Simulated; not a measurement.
# Short-range order in amorphous Ag₅Ge₂₄Se₇₂

Amorphous Ag₅Ge₂₄Se₇₂ at 4.02 g/cm³. 101 atoms were held at 1600 K for 1.5 ps with the machine-learned potential MACE-MP-0b2 and cooled to 300 K within 9.9 ps, a quench that leaves the atoms little time to order. After that cell and atoms were relaxed with PBE, which took the density from 4.38 to 4.02 g/cm³. g(r) compares the number of pairs at each distance with that of a uniform spread of atoms; distances are smeared by 0.05 Å. Other pairs aren't drawn.

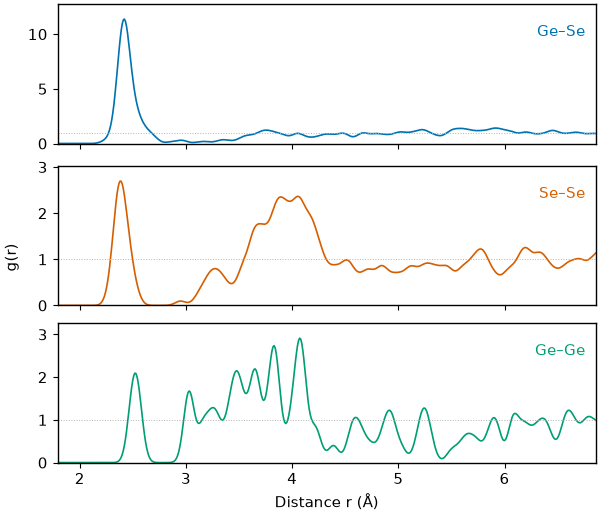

g(r) of Ge–Se peaks at 2.4 Å. Counted to 2.9 Å, a Ge atom has 3.6 Se neighbours on average, and 0.1 Å more makes that 3.7. The curves end at 6.9 Å, half the width of the periodic box.

Values given without a source come from calculations.

Cost of the run (cell relaxation, PBE, Ag5Ge24Se72, 101 atoms, k-mesh 1×1×1, cutoff 420 eV): 35 min of wall time on 8 threads of Arm Neoverse V1, shared host.
